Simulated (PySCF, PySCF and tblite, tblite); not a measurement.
# C₅H₅F₃Si: a path driven as a shift of bonds, and NMR exchange, part 2 of 2

PySCF and tblite. Atoms count from 0. Earlier steps stand in the parts before.

### Step 11. Kinetics and line shapes

What the job is given:

```
{"job": {"smiles": "F[Si](F)(F)C1C=CC=C1", "charge": 0, "mult": 1, "motion": "shift", "what": "ring whizzing, 1,2-shift on cyclopentadiene", "atoms": [1, 4, 8], "drives": [{"terms": [["d", [1, 4], 1], ["d", [1, 8], -1]], "neg": true, "n": 14}], "study": "path", "level": {"kind": "nmr", "xc": "PBE0", "basis": "pcSseg-1", "solvent": "chloroform"}, "fields": [300, 360, 700], "first": 5, "seed": 37, "refine": {"xc": "PBE0", "basis": "def2-SVP"}, "kind": "path"}, "charge": 0, "multiplicity": 1}
F      2.972592     0.049773    -0.847804
Si     1.889446     0.085619     0.312747
F      2.601179    -0.624789     1.541642
F      1.793036     1.611145     0.727981
C      0.241218    -0.689906    -0.160554
C     -0.746866    -0.547646     0.953905
C     -1.761623     0.231997     0.551062
C     -1.551691     0.620168    -0.821409
C     -0.407073     0.080653    -1.267106
H      0.403859    -1.736137    -0.431824
H     -0.612437    -1.009408     1.913760
H     -2.615826     0.524136     1.134378
H     -2.230645     1.236249    -1.382456
H      0.024152     0.167672    -2.246487
```

Standard output:

```text
stationary points (kcal/mol above the start)
  n  kind          group   xTB      DFT    lowest mode
  0  minimum      Cs       0.00     0.00      30.9
  1  saddle       Cs      13.55    12.70    -257.0
  2  minimum      Cs      -0.00     0.00      30.3

GFN2-xTB energies: T/K, barrier G, reaction G (kcal/mol), k forward, k back (1/s)
 150.00    13.42    -0.00   1.77e-07   1.76e-07
 200.00    13.57    -0.00     0.0125     0.0124
 250.00    13.72    -0.00       10.5       10.4
 298.15    13.88    -0.01        834        826
 350.00    14.05    -0.01   2.46e+04   2.44e+04
 400.00    14.22    -0.01   2.84e+05   2.81e+05
 500.00    14.56    -0.01      9e+06   8.91e+06

PBE0-D3(BJ)/def2-SVP energies: T/K, barrier G, reaction G (kcal/mol), k forward, k back (1/s)
 150.00    11.45    -0.00   0.000132   0.000131
 200.00    11.59    -0.00       1.78       1.77
 250.00    11.75    -0.00        556        551
 298.15    11.91    -0.01   2.32e+04    2.3e+04
 350.00    12.08    -0.01   4.18e+05   4.14e+05
 400.00    12.25    -0.01   3.39e+06   3.36e+06
 500.00    12.59    -0.01   6.54e+07   6.48e+07

PBE0/pcSseg-1 + D3(BJ), IEF-PCM chloroform energies: T/K, barrier G, reaction G (kcal/mol), k forward, k back (1/s)
 150.00    12.56    -0.00   3.11e-06   3.09e-06
 200.00    12.71    -0.00      0.108      0.107
 250.00    12.87    -0.00       58.8       58.2
 298.15    13.02    -0.01   3.53e+03    3.5e+03
 350.00    13.20    -0.01   8.41e+04   8.33e+04
 400.00    13.36    -0.01   8.33e+05   8.25e+05
 500.00    13.71    -0.01   2.13e+07   2.11e+07
```

Barriers by level (kcal/mol; entropies in cal/(mol K)). Zero-point and thermal terms come from xTB in every row. ΔG‡ leaves symmetry out; the rate counts equivalent paths (a factor of 2); effective ΔG‡, where given, is the barrier that would give that rate by Eyring's equation alone:

```tsv
level	ΔE‡	with zero-point	ΔH‡	ΔS‡	ΔG‡ (298 K)	ΔE of reaction	k at 298 K (1/s)	effective ΔG‡
GFN2-xTB	13.55	13.10	12.58	-4.3	13.88	0.00	8.3e+02	13.47
PBE0-D3(BJ)/def2-SVP	11.58	11.13	10.61	-4.3	11.91	0.00	2.3e+04	11.50
PBE0/pcSseg-1 + D3(BJ), IEF-PCM chloroform	12.70	12.24	11.73	-4.3	13.02	0.00	3.5e+03	12.61
```

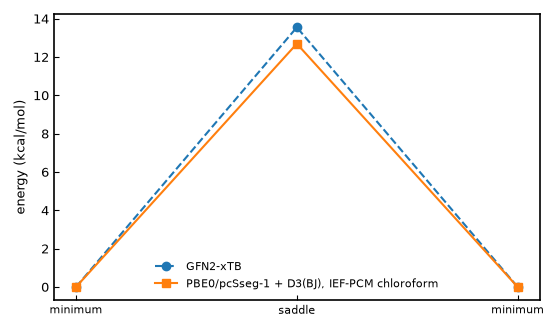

The xTB stationary points, at both levels.

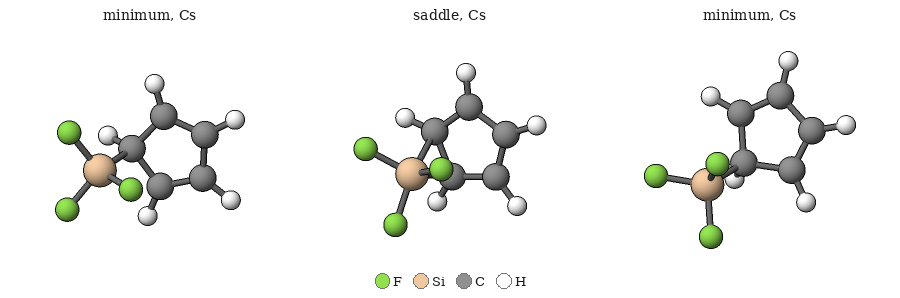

The stationary points in order.

Sites that the driver pairs across this motion, and where their lines would merge (no couplings; faster rotations or exchange between molecules can average them sooner):

```tsv
nucleus	sites: shielding (ppm)	proton frequency (MHz)	spread (Hz)	coalescence (K)	lines at 298 K
¹³C	C4: 136.0; C5, C8: 49.4; C6, C7: 39.0	300	7320	319	2
¹³C	C4: 136.0; C5, C8: 49.4; C6, C7: 39.0	360	8784	322	2
¹³C	C4: 136.0; C5, C8: 49.4; C6, C7: 39.0	700	17079	333	3
¹H	H9: 27.12; H10, H13: 24.40; H11, H12: 23.90	300	968	289	1
¹H	H9: 27.12; H10, H13: 24.40; H11, H12: 23.90	360	1162	291	1
¹H	H9: 27.12; H10, H13: 24.40; H11, H12: 23.90	700	2259	300	2
```

### Step 12. Nudged elastic band, band settings drawn wide

What the job is given:

```
{"job": {"images": 11, "spring": 0.1, "start": "idpp", "climb": false, "fmax": 0.03, "method": "GFN2-xTB", "steps": 200, "xc": "GFN2-xTB", "basis": "xTB", "kind": "neb"}, "charge": 0, "multiplicity": 1}
F      2.982329     0.045146    -0.828958
Si     1.890001     0.081984     0.322923
F      2.591803    -0.628245     1.557571
F      1.791440     1.607663     0.736981
C      0.244880    -0.692602    -0.163412
C     -0.754091    -0.546662     0.940914
C     -1.763710     0.233653     0.526603
C     -1.539649     0.619138    -0.844404
C     -0.391566     0.076865    -1.277716
H      0.408886    -1.739741    -0.430840
H     -0.630225    -1.006505     1.903099
H     -2.623129     0.528340     1.100912
H     -2.211968     1.235622    -1.413009
H      0.049279     0.161133    -2.253008
```

Standard output:

```text
image   E - E0 / eV
  0       0.0000
  1       0.0070
  2       0.0315
  3       0.1049
  4       0.3152
  5       0.5900
  6       0.3030
  7       0.1022
  8       0.0311
  9       0.0070
 10      -0.0000
```

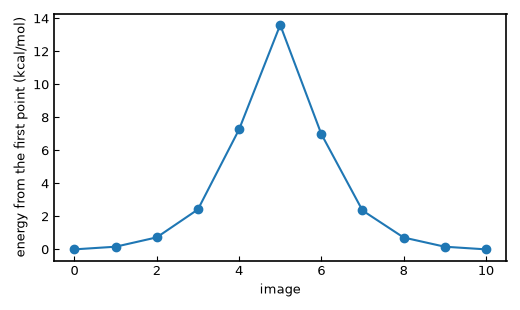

Energy along the band.

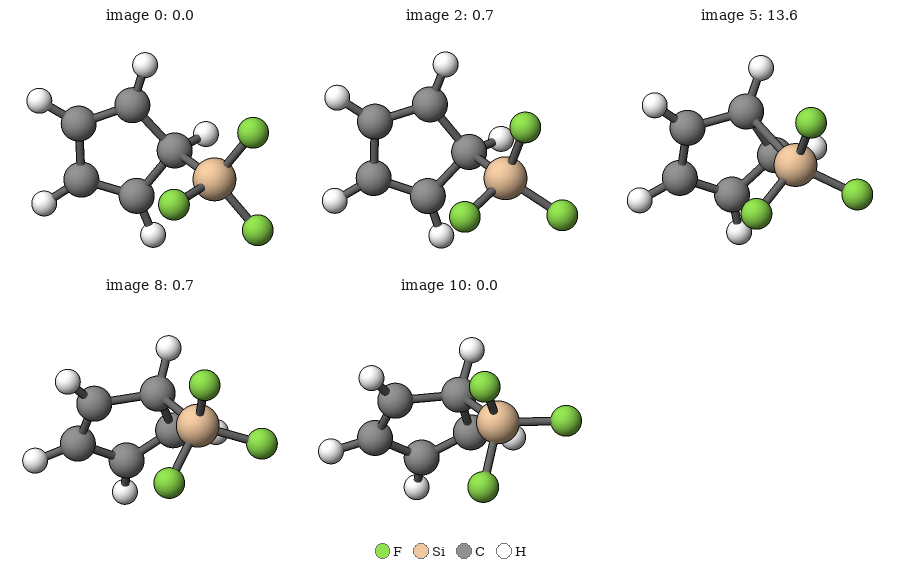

Images along the band, with energies in kcal/mol.

### Step 13. What came out

This closing draws on all 2 parts.

| quantity | value |
| --- | --- |
| barrier (PBE0/pcSseg-1 + D3(BJ), IEF-PCM chloroform) | ΔE‡ 12.7, ΔG‡(298 K) 13.0 kcal/mol |
| barrier (GFN2-xTB) | ΔE‡ 13.6 kcal/mol |
| rate at 298 K | 3.5e+03 s⁻¹ |
| end of the path | the start, renumbered or mirrored |
| coalescence of ¹³C C4 | 333 K at 700 MHz |
| stages that failed or stayed incomplete | 1 |

DFT puts the top 12.7 kcal/mol above the start (xTB: 13.6); the rate from the DFT barrier is 3.5e+03 s⁻¹ at 298 K. An error of 1.4 kcal/mol changes that rate tenfold. The ¹³C lines of C4 and its partners, 17079 Hz apart at 700 MHz, merge at 333 K, so by this path alone the exchange at 298 K is slow for them; other paths were not followed.
